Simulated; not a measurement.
# LiSi3N2: from a guess to a relaxed structure, part 2 of 3

Aim: relax a trial structure of LiSi3N2 and see where it ends.

DFT PBE, scalar-relativistic, plane waves, PAW.

### 4 Rough relaxation on the coarse mesh

Contents of input.yaml:

```yaml
crystal:
  lattice:
    - [4.68040543, 0.0, 0.0]
    - [-2.34020271, 4.05335, 0.0]
    - [0.0, 0.0, 4.87605189]
  atoms:
    - { symbol: Li, position: [0.0, 0.0, 0.0] }
    - { symbol: Si, position: [0.5, 0.0, 0.5] }
    - { symbol: Si, position: [0.0, 0.5, 0.5] }
    - { symbol: Si, position: [0.5, 0.5, 0.5] }
    - { symbol: "N", position: [0.33333333, 0.66666667, 0.75886484] }
    - { symbol: "N", position: [0.66666667, 0.33333333, 0.24113516] }
basis:
  ecutwfc: 420
kpoints:
  mp_grid: { grid: [6, 6, 4] }
hamiltonian:
  xc: pbe
scf:
  occupations: { method: gaussian, width: 0.1 }
  lower_state_search: "off"
output:
  forces: true
  stress: true
  eigenvalues: true
relax:
  adjacent_minimum: "off"
  f_tol: 0.04
  max_steps: 70
  cell: { stress_tol: 0.4 }
```

Launch:

```
$ dft run input.yaml --threads 1 --pin off --max-ram 2560MiB --backend cpu --events-out ev --progress --plain --runs-dir out
```

Output:

```text
Warning: RAYON_NUM_THREADS=1 ignored (pool sized by the plan → 1); use --threads N
Engine: dft, x86_64-unknown-linux-gnu
Pseudopotentials: kind: paw
Pseudopotential: Li, paw, valence charge 3, recommended cutoff 420 eV (normal), Li.paw
Pseudopotential: Si, paw, valence charge 4, recommended cutoff 420 eV (normal), Si.paw
Pseudopotential: N, paw, valence charge 5, recommended cutoff 420 eV (normal), N.paw
Functional definition: PBE
  parameter kappa = 0.804
  parameter beta = 0.06672455060314922
  exchange = pbe_x(kappa = kappa, mu = beta*pi^2/3)
  correlation = pbe_c(beta = beta)
Crystal: 6 atoms, lattice volume = 92.505 Å³
Basis set: ecut = 420 eV, 1847 PW (Γ), exchange–correlation on 64×64×72 points (8 copies of the dense FFT grid, shifted against one another)
Bands: 19, of which v1, the nominal top of the filled ones, is band 13 counted from 1 (12 counted from 0)
Symmetry: 12 space group operations
Space group: P-3m1 (ITA 164), of the structure as read, at distance tolerance 4.5e-5 Å
k-points: 24 of 144
Non-local potential: Li, projectors of the file, l = 0: 3, l = 1: 2, l = 2: 1
Non-local potential: Si, projectors of the file, l = 0: 2, l = 1: 2, l = 2: 2
Non-local potential: N, projectors of the file, l = 0: 2, l = 1: 2, l = 2: 1
PAW form: soft (Blöchl's): semilocal exchange-correlation on the pseudo side does not see the compensation charge
PAW one-centre angular grid: Li, 110 points (default); XC on 64 Gauss nodes
PAW one-centre angular grid: Si, 110 points (default); XC on 64 Gauss nodes
PAW one-centre angular grid: N, 110 points (default); XC on 64 Gauss nodes
Initial density: superposition of atomic densities (neutral atoms: chi_scale 0, normalization atom), corrected by the library's trained network
Initial wavefunctions: pseudopotential atomic-orbital guess
Functional: x = pbe(κ = 0.804, μ = 0.2195149727645171), c = pbe(β = 0.06672455060314922)
SCF iter   1: F=—  HF=-2876.292511 eV  |F-HF|=—  |Δ(HF+E_count)|=         —  Δρ=1.15e-2  dr2=6.46e-2  ethr=1.77e-3  ⟨swp⟩=6.8  Hψ=2929  notcnv=0
preconditioner: auto → Kerker (q_TF=auto, 2.194 Å⁻¹)  [metal: Δε(μ)=0.072 eV  Ē_g=10.279 eV  σ=0.100 eV  W_gap=0.39  n_scr=20 (ndim 8)  ℏωp=18.5 eV  f_vac=0.000  D(μ)=3.66/eV (n_scr^D=22)]
SCF iter   2: F=—  HF=-2876.283778 eV  |F-HF|=—  |Δ(HF+E_count)|=   8.73e-3  Δρ=5.86e-3  dr2=2.18e-2  ethr=2.58e-4  ⟨swp⟩=1.0  Hψ=648  notcnv=0
SCF iter   3: F=—  HF=-2876.279715 eV  |F-HF|=—  |Δ(HF+E_count)|=   4.06e-3  Δρ=8.55e-4  dr2=2.01e-3  ethr=8.72e-5  ⟨swp⟩=2.0  Hψ=664  notcnv=0
SCF iter   4: F=—  HF=-2876.279660 eV  |F-HF|=—  |Δ(HF+E_count)|=   5.48e-5  Δρ=3.49e-4  dr2=1.80e-4  ethr=8.02e-6  ⟨swp⟩=2.7  Hψ=671  notcnv=0
SCF iter   5: F=—  HF=-2876.279705 eV  |F-HF|=—  |Δ(HF+E_count)|=   4.56e-5  Δρ=8.42e-5  dr2=1.39e-5  ethr=7.21e-7  ⟨swp⟩=2.8  Hψ=668  notcnv=0
SCF iter   6: F=—  HF=-2876.279740 eV  |F-HF|=—  |Δ(HF+E_count)|=   3.43e-5  Δρ=2.60e-5  dr2=1.17e-6  ethr=5.57e-8  ⟨swp⟩=2.2  Hψ=652  notcnv=0
SCF iter   7: F=—  HF=-2876.279740 eV  |F-HF|=—  |Δ(HF+E_count)|=   5.91e-7  Δρ=8.70e-6  dr2=1.45e-7  ethr=4.68e-9  ⟨swp⟩=2.7  Hψ=692  notcnv=0
SCF iter   8: F=-2876.279740 eV  HF=-2876.279740 eV  |F-HF|=3.18e-11  |Δ(HF+E_count)|=   6.78e-8  Δρ=1.92e-6  dr2=6.36e-9  ethr=4.00e-10  ⟨swp⟩=9.0  Hψ=2077  notcnv=0
SCF 1 converged in 8 iterations: F = -2876.279740 eV  dr2 = 6.36e-9
relax step   1: F+E_penalty+E_count = -2876.27974042 eV  Δ(F+E_penalty+E_count) = +0.000e0 eV  max|allowed force component| = 9.342e-1 eV/Å  Δτ_max = 0.0000 Å  P = +2.246 GPa  Ω = 92.505 Å³  (8 SCF iters, dr2 threshold 1.00e-7 eV, accepted)
Crystal: 6 atoms, lattice volume = 91.180 Å³
Basis set: ecut = 420 eV, 1775 PW (Γ), exchange–correlation on 64×64×72 points (8 copies of the dense FFT grid, shifted against one another)
Initial density: handed on by an earlier stage of this run
Initial wavefunctions: those handed on with the density
iter 1 solved again at ethr=2.52e-5 eV; its pass at ethr=3.10e-3 eV (dr2=6.31e-3 eV) is discarded
SCF iter   1: F=—  HF=-2876.310596 eV  |F-HF|=—  |Δ(HF+E_count)|=         —  Δρ=3.91e-3  dr2=5.81e-3  ethr=2.52e-5  ⟨swp⟩=1.8  Hψ=2871  notcnv=0
preconditioner: auto → Kerker (q_TF=auto, 2.199 Å⁻¹)  [metal: Δε(μ)=0.058 eV  Ē_g=10.260 eV  σ=0.100 eV  W_gap=0.32  n_scr=20 (ndim 8)  ℏωp=18.6 eV  f_vac=0.000  D(μ)=3.84/eV (n_scr^D=28)]
SCF iter   2: F=—  HF=-2876.310053 eV  |F-HF|=—  |Δ(HF+E_count)|=   5.43e-4  Δρ=1.91e-3  dr2=1.14e-3  ethr=2.32e-5  ⟨swp⟩=1.0  Hψ=456  notcnv=0
SCF iter   3: F=—  HF=-2876.310001 eV  |F-HF|=—  |Δ(HF+E_count)|=   5.23e-5  Δρ=2.65e-4  dr2=4.29e-5  ethr=4.54e-6  ⟨swp⟩=2.0  Hψ=634  notcnv=0
SCF iter   4: F=—  HF=-2876.310019 eV  |F-HF|=—  |Δ(HF+E_count)|=   1.82e-5  Δρ=4.65e-5  dr2=3.68e-6  ethr=1.72e-7  ⟨swp⟩=2.1  Hψ=688  notcnv=0
iter 5 did not close the SCF: its close was put off for the readings that it lacked (scf_convergence_deferred on its scf_iter line)
SCF iter   5: F=-2876.310018 eV  HF=-2876.310019 eV  |F-HF|=1.15e-7  |Δ(HF+E_count)|=   1.57e-7  Δρ=1.42e-5  dr2=3.49e-7  ethr=1.47e-8  ⟨swp⟩=2.7  Hψ=676  notcnv=0
SCF iter   6: F=-2876.310019 eV  HF=-2876.310019 eV  |F-HF|=1.18e-9  |Δ(HF+E_count)|=   2.98e-8  Δρ=4.00e-6  dr2=3.58e-8  ethr=1.39e-9  ⟨swp⟩=2.8  Hψ=1838  notcnv=0
SCF 2 converged in 6 iterations: F = -2876.310019 eV  dr2 = 3.58e-8
relax step   2: F+E_penalty+E_count = -2876.31001854 eV  Δ(F+E_penalty+E_count) = -3.028e-2 eV  max|allowed force component| = 6.306e-1 eV/Å  Δτ_max = 0.0340 Å  P = +1.731 GPa  Ω = 91.180 Å³  energy of the carried Pulay correction = +1.713e-3 eV  (6 SCF iters, dr2 threshold 6.00e-7 eV, accepted)
Crystal: 6 atoms, lattice volume = 91.052 Å³
iter 1 solved again at ethr=7.11e-5 eV; its pass at ethr=3.10e-3 eV (dr2=1.78e-2 eV) is discarded
SCF iter   1: F=—  HF=-2876.336582 eV  |F-HF|=—  |Δ(HF+E_count)|=         —  Δρ=5.01e-3  dr2=1.71e-2  ethr=7.11e-5  ⟨swp⟩=1.0  Hψ=2653  notcnv=0
preconditioner: auto → Kerker (q_TF=auto, 2.200 Å⁻¹)  [metal: Δε(μ)=0.025 eV  Ē_g=10.161 eV  σ=0.100 eV  W_gap=0.14  n_scr=20 (ndim 8)  ℏωp=18.7 eV  f_vac=0.000  D(μ)=3.77/eV (n_scr^D=28)]
SCF iter   2: F=—  HF=-2876.334132 eV  |F-HF|=—  |Δ(HF+E_count)|=   2.45e-3  Δρ=2.30e-3  dr2=3.13e-3  ethr=6.84e-5  ⟨swp⟩=1.0  Hψ=456  notcnv=0
SCF iter   3: F=—  HF=-2876.333657 eV  |F-HF|=—  |Δ(HF+E_count)|=   4.75e-4  Δρ=3.85e-4  dr2=1.25e-4  ethr=1.25e-5  ⟨swp⟩=2.5  Hψ=675  notcnv=0
SCF iter   4: F=—  HF=-2876.333698 eV  |F-HF|=—  |Δ(HF+E_count)|=   4.15e-5  Δρ=7.54e-5  dr2=1.48e-5  ethr=5.00e-7  ⟨swp⟩=2.0  Hψ=687  notcnv=0
SCF iter   5: F=—  HF=-2876.333699 eV  |F-HF|=—  |Δ(HF+E_count)|=   4.19e-7  Δρ=2.40e-5  dr2=9.92e-7  ethr=5.93e-8  ⟨swp⟩=2.9  Hψ=705  notcnv=0
SCF iter   6: F=-2876.333699 eV  HF=-2876.333699 eV  |F-HF|=9.87e-9  |Δ(HF+E_count)|=   3.83e-8  Δρ=6.59e-6  dr2=7.29e-8  ethr=2.40e-9  ⟨swp⟩=6.0  Hψ=2111  notcnv=0
SCF 3 converged in 6 iterations: F = -2876.333699 eV  dr2 = 7.29e-8
relax step   3: F+E_penalty+E_count = -2876.33369885 eV  Δ(F+E_penalty+E_count) = -2.368e-2 eV  max|allowed force component| = 9.800e-2 eV/Å  Δτ_max = 0.0350 Å  P = +0.189 GPa  Ω = 91.052 Å³  energy of the carried Pulay correction = +1.879e-3 eV  (6 SCF iters, dr2 threshold 6.00e-7 eV, accepted)
Crystal: 6 atoms, lattice volume = 91.249 Å³
iter 1 solved again at ethr=2.12e-6 eV; its pass at ethr=3.10e-3 eV (dr2=5.30e-4 eV) is discarded
SCF iter   1: F=—  HF=-2876.334432 eV  |F-HF|=—  |Δ(HF+E_count)|=         —  Δρ=7.72e-4  dr2=5.48e-4  ethr=2.12e-6  ⟨swp⟩=2.9  Hψ=2708  notcnv=0
preconditioner: auto → Kerker (q_TF=auto, 2.199 Å⁻¹)  [metal: Δε(μ)=0.011 eV  Ē_g=10.165 eV  σ=0.100 eV  W_gap=0.06  n_scr=20 (ndim 8)  ℏωp=18.6 eV  f_vac=0.000  D(μ)=3.70/eV (n_scr^D=28)]
SCF iter   2: F=—  HF=-2876.334393 eV  |F-HF|=—  |Δ(HF+E_count)|=   3.87e-5  Δρ=3.45e-4  dr2=1.06e-4  ethr=2.12e-6  ⟨swp⟩=1.0  Hψ=461  notcnv=0
SCF iter   3: F=—  HF=-2876.334376 eV  |F-HF|=—  |Δ(HF+E_count)|=   1.78e-5  Δρ=8.23e-5  dr2=8.22e-6  ethr=4.25e-7  ⟨swp⟩=2.0  Hψ=646  notcnv=0
SCF iter   4: F=—  HF=-2876.334376 eV  |F-HF|=—  |Δ(HF+E_count)|=   5.23e-7  Δρ=2.54e-5  dr2=1.34e-6  ethr=3.29e-8  ⟨swp⟩=2.8  Hψ=700  notcnv=0
iter 5 did not close the SCF: its close was put off for the readings that it lacked (scf_convergence_deferred on its scf_iter line)
SCF iter   5: F=-2876.334376 eV  HF=-2876.334376 eV  |F-HF|=4.09e-9  |Δ(HF+E_count)|=   1.31e-7  Δρ=5.67e-6  dr2=4.56e-8  ethr=5.34e-9  ⟨swp⟩=2.7  Hψ=678  notcnv=0
SCF iter   6: F=-2876.334376 eV  HF=-2876.334376 eV  |F-HF|=6.41e-10  |Δ(HF+E_count)|=   1.35e-8  Δρ=1.77e-6  dr2=4.24e-9  ethr=1.83e-10  ⟨swp⟩=2.0  Hψ=1397  notcnv=0
SCF 4 converged in 6 iterations: F = -2876.334376 eV  dr2 = 4.24e-9
relax step   4: F+E_penalty+E_count = -2876.33437627 eV  Δ(F+E_penalty+E_count) = -6.774e-4 eV  max|allowed force component| = 2.405e-3 eV/Å  Δτ_max = 0.0030 Å  P = -0.065 GPa  Ω = 91.249 Å³  energy of the carried Pulay correction = +1.624e-3 eV  (6 SCF iters, dr2 threshold 6.00e-7 eV, accepted)
Initial wavefunctions: pseudopotential atomic-orbital guess (no wavefunctions were taken with the density)
iter 1 solved again at ethr=5.36e-7 eV; its pass at ethr=3.10e-3 eV (dr2=1.34e-4 eV) is discarded
SCF iter   1: F=—  HF=-2876.332722 eV  |F-HF|=—  |Δ(HF+E_count)|=         —  Δρ=5.87e-5  dr2=4.96e-7  ethr=5.36e-7  ⟨swp⟩=2.4  Hψ=3967  notcnv=0
preconditioner: auto → Kerker (q_TF=auto, 2.199 Å⁻¹)  [metal: Δε(μ)=0.010 eV  Ē_g=10.168 eV  σ=0.100 eV  W_gap=0.06  n_scr=20 (ndim 8)  ℏωp=18.6 eV  f_vac=0.000  D(μ)=3.71/eV (n_scr^D=28)]
SCF iter   2: F=—  HF=-2876.332763 eV  |F-HF|=—  |Δ(HF+E_count)|=   4.10e-5  Δρ=2.98e-5  dr2=9.78e-8  ethr=1.99e-9  ⟨swp⟩=2.0  Hψ=762  notcnv=0
SCF iter   3: F=—  HF=-2876.332764 eV  |F-HF|=—  |Δ(HF+E_count)|=   4.50e-7  Δρ=3.33e-6  dr2=3.85e-9  ethr=3.91e-10  ⟨swp⟩=2.0  Hψ=737  notcnv=0
iter 4 did not close the SCF: its close was put off for the readings that it lacked (scf_convergence_deferred on its scf_iter line)
SCF iter   4: F=-2876.332764 eV  HF=-2876.332764 eV  |F-HF|=8.19e-11  |Δ(HF+E_count)|=   5.68e-9  Δρ=4.80e-7  dr2=2.89e-10  ethr=1.54e-11  ⟨swp⟩=2.7  Hψ=770  notcnv=0
iter 5 did not close the SCF: its close was put off for the readings that it lacked (scf_convergence_deferred on its scf_iter line)
SCF iter   5: F=-2876.332764 eV  HF=-2876.332764 eV  |F-HF|=7.28e-12  |Δ(HF+E_count)|=  1.42e-10  Δρ=1.85e-7  dr2=9.62e-11  ethr=1.16e-12  ⟨swp⟩=2.1  Hψ=706  notcnv=0
SCF iter   6: F=-2876.332764 eV  HF=-2876.332764 eV  |F-HF|=1.36e-12  |Δ(HF+E_count)|=  1.73e-11  Δρ=4.20e-8  dr2=3.92e-12  ethr=1.00e-12  ⟨swp⟩=1.1  Hψ=1276  notcnv=0
SCF 5 converged in 6 iterations: F = -2876.332764 eV  dr2 = 3.92e-12
relax step   5: F+E_penalty+E_count = -2876.33276396 eV  Δ(F+E_penalty+E_count) = +1.612e-3 eV  max|allowed force component| = 2.493e-3 eV/Å  Δτ_max = 0.0000 Å  P = -0.094 GPa  Ω = 91.249 Å³  stress off target by 1.63e-1 GPa  SCF on the basis re-selected at this cell (its energy is not comparable with the rows above)  (6 SCF iters)
basis re-selected at this cell: Δ(F+E_penalty+E_count) = +1.612e-3 eV, ΔP = -0.029 GPa vs the last step (what re-selecting the basis moved, of the pressure what is left beyond the Pulay correction that the steps carried, after the strain that the cell walked since its last selection, with what the two solves' SCF thresholds leave and, on support functions, any second-order correction that the steps lacked; it is no measure of the basis error at this ecutwfc). This SCF's stress stands 1.63e-1 GPa from its target on what of the cell is left free (relax.cell.stress_tol is 4.00e-1 GPa) and its largest allowed force component is 2.49e-3 eV/Å (relax.f_tol is 4.00e-2 eV/Å): within both
SCF converged after 6 iterations
Free energy (F): -2876.332764 eV
Harris-Foulkes:  -2876.332764 eV  (|F-HF|=1.36e-12)
Internal energy: -2876.314238 eV  (E = F + TS)
E sigma→0 (E₀):  -2876.323501 eV
Entropy (-TS):   -0.018526 eV (-3.088 meV/atom)
Fermi energy:    5.548628 eV
--- Per-component energies (eV) ---
  E_band       = -105.286703
  E_kinetic    = 409.128566
  E_local      = -824.891049  (includes V_loc(G=0)·N_el)
  E_nonlocal   = 132.902730
  E_hartree    = 271.437689
  E_xc         = -297.328071
  E_vxc        = -308.116169  (∫ρ·V_xc dr)
  E_paw        = -1812.704480  (= ΣΔE_a)
  E_vpaw       = -57.186378  (= ΣTr[D̂ρ^β])
  E_aug_tail   = 0.000220  (compensation charges beyond the density's cutoff)
  E_ewald      = -754.859843
  E_smearing   = -0.018526  (= −TS)
  E_closure    = 0.000000  (closes the sum)
  Σ components = -2876.332764   (vs F -2876.332764, Δ=0.00e0)
--- Forces (eV/Å), atoms counted from 1 ---
  atom   1  Li    -0.00000000    -0.00000000     0.00000000
  atom   2  Si     0.00000000     0.00000000    -0.00000000
  atom   3  Si     0.00000000    -0.00000000     0.00000000
  atom   4  Si    -0.00000000     0.00000000     0.00000000
  atom   5  N     -0.00000000     0.00000000     0.00249302
  atom   6  N      0.00000000    -0.00000000    -0.00249302
  max |Σ_I F_I| component: 1.85e-17 eV/Å
--- Stress (GPa, compression-positive) ---
       -0.162525       0.000000       0.000000
        0.000000      -0.162525       0.000000
        0.000000       0.000000       0.042629
  P = ⅓ Tr σ = -0.0941 GPa (-0.941 kbar)
--- Band table (eV; the first three rows and the last of 24) ---
  k-point 0: bands = ["-41.9412", "-11.5814", "-10.0510", "-2.3458", "-0.8369", "-0.8369", "-0.3379", "0.5059", "0.5059", "2.3230", "3.6134", "4.5342", "4.5342", "7.2906", "7.2906", "8.1370", "10.8956", "11.6394", "12.3130"]
  k-point 1: bands = ["-41.9412", "-11.5211", "-10.1122", "-2.4181", "-0.8628", "-0.7502", "-0.7502", "0.4878", "0.4878", "3.1570", "4.0653", "4.3555", "4.3555", "7.0046", "7.0046", "8.2400", "9.7440", "12.1426", "12.1426"]
  k-point 2: bands = ["-41.9412", "-11.4543", "-10.1803", "-2.4563", "-1.2813", "-0.6518", "-0.6518", "0.4563", "0.4563", "3.9335", "4.1989", "4.1989", "4.5669", "6.7222", "6.7222", "8.5149", "8.8830", "11.8660", "12.2691"]
  k-point 23: bands = ["-41.9412", "-10.7305", "-10.7305", "-2.8814", "-2.8814", "-2.4740", "0.7207", "1.2018", "1.2018", "4.7469", "5.0829", "5.0829", "5.4333", "5.4333", "8.3288", "9.6124", "11.1367", "11.1367", "11.4409"]
--- Relaxed structure (4 steps of the walk, 4 accepted, 1 SCFs on fresh bases) ---
  F+E_penalty+E_count = -2876.33276396 eV   max|allowed force component| = 2.493e-3 eV/Å   (the final SCF, on the basis selected at the relaxed cell)
  cell:  # Å, volume = 91.2486 Å³
    - [4.675687874915657, -2.883841880819472e-9, 2.18241127083775e-18]
    - [-2.3378439349603486, 4.049264481285756, -1.0912056365845791e-18]
    - [2.2736386332805017e-18, -2.804628766397721e-27, 4.819529294528739]
  atoms:
    - { symbol: Li, position: [1.1815426657184682e-34, -4.487482777661941e-35, 2.223524681328821e-19] }
    - { symbol: Si, position: [0.5, 5.187194417297492e-26, 0.5] }
    - { symbol: Si, position: [-2.799870974832718e-17, 0.5, 0.5] }
    - { symbol: Si, position: [0.5, 0.5, 0.5] }
    - { symbol: N, position: [0.33333333333333337, 0.6666666666666666, 0.7736280887469456] }
    - { symbol: N, position: [0.6666666666666666, 0.33333333333333337, 0.22637191125305445] }
```

Wall time 31 s (1 thread of AMD EPYC (Zen 3), shared host); peak memory 0.39 GiB.

Relaxation path:

| step | E - E(step 1) (eV/cell) | largest force component (eV/Å) | pressure (GPa) | volume (Å³) |
| --- | --- | --- | --- | --- |
| 1 | 0.0000 | 0.9342 | 2.25 | 92.51 |
| 2 | -0.0303 | 0.6306 | 1.73 | 91.18 |
| 3 | -0.0540 | 0.0980 | 0.19 | 91.05 |
| 4 | -0.0546 | 0.0024 | -0.06 | 91.25 |
| 5 | -0.0530 | 0.0025 | -0.09 | 91.25 |

Step 1 is the start. Step 5 repeats the geometry before it on a plane-wave basis chosen anew for that cell, so its energy need not be comparable with the rows above.

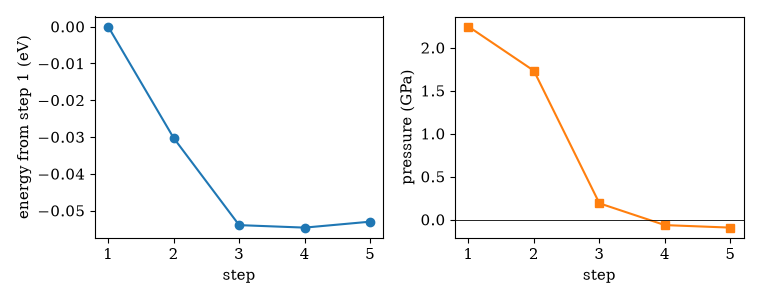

Energy and pressure along the relaxation.

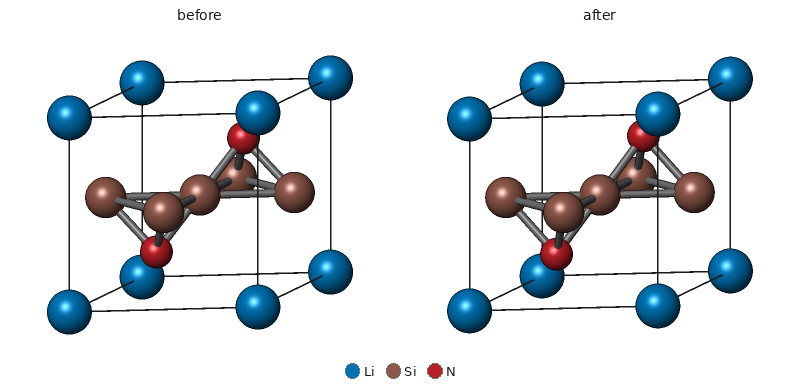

Before and after, at one scale.

|  | before | after | change |
| --- | --- | --- | --- |
| a (Å) | 4.680 | 4.676 | -0.1 % |
| b (Å) | 4.680 | 4.676 | -0.1 % |
| c (Å) | 4.876 | 4.820 | -1.2 % |
| volume (Å³/atom) | 15.42 | 15.21 | -1.4 % |
| shortest distance (Å) | 1.849 | 1.887 | +2.1 % |
| space group (0.01 Å) | P-3m1 | P-3m1 | same |

Forces and stress were held to the start's 12 operations: a distortion of lower symmetry was not tested.

### 5 Spin check on a coarse mesh

Contents of input.yaml:

```yaml
crystal:
  lattice:
    - [4.6756878749, 0.0, 0.0]
    - [-2.3378439375, 4.0492644798, 0.0]
    - [0.0, 0.0, 4.8195292945]
  atoms:
    - { symbol: Li, position: [0.0, 0.0, 0.0] }
    - { symbol: Si, position: [0.5, 0.0, 0.5] }
    - { symbol: Si, position: [0.0, 0.5, 0.5] }
    - { symbol: Si, position: [0.5, 0.5, 0.5] }
    - { symbol: "N", position: [0.3333333333, 0.6666666667, 0.7736280887], spin: 1.0 }
    - { symbol: "N", position: [0.6666666667, 0.3333333333, 0.2263719113], spin: 1.0 }
basis:
  ecutwfc: 420
kpoints:
  mp_grid: { grid: [6, 6, 4] }
hamiltonian:
  xc: pbe
scf:
  occupations: { method: gaussian, width: 0.1 }
  lower_state_search: "off"
output:
  forces: true
  stress: true
  eigenvalues: true
  populations: true
magnetization:
  spin_polarized: true
```

Launch:

```
$ dft run input.yaml --threads 1 --pin off --max-ram 2560MiB --backend cpu --events-out ev --progress --plain --runs-dir out
```

Output (excerpt; [...] marks lines left out):

```text
[...]
SCF converged after 18 iterations
Magnetization: 0.0000 μB (12.5000 up, 12.5000 down)
Absolute magnetization: 0.0000 μB (∫|ρ↑−ρ↓|, with the PAW one-centre terms)
Spin contamination: 0.0000 ħ² per cell (⟨S²⟩ above its minimum at these occupations)
[...]
--- Löwdin populations: 6 sites ---
  site symbol       q [e]    m [muB]
     0     Li      2.2685    -0.0000
     1     Si      3.5247     0.0000
     2     Si      3.5247     0.0000
     3     Si      3.5247     0.0000
     4      N      5.8221     0.0000
     5      N      5.8221     0.0000
  spilling = 0.020529 (of n_electrons = 25.000000)
```

It took 21 s on 1 thread of AMD EPYC (Zen 3), shared host; peak memory 0.41 GiB.

Per atom:

| atom | Löwdin electrons |
| --- | --- |
| Li1 | 2.27 |
| Si2 | 3.52 |
| Si3 | 3.52 |
| Si4 | 3.52 |
| N5 | 5.82 |
| N6 | 5.82 |

The Löwdin counts miss 0.51 of the 25 electrons, which the atomic orbitals do not span, so they are no charges.

The same cell is solved with trial moments on N. The largest site moment that stays is 0.00 μB and the cell's total 0.00 μB. The workflow keeps spin only above 0.25 μB on a site, so the next run goes without spin.

(Part 2 of 3 ends here.)
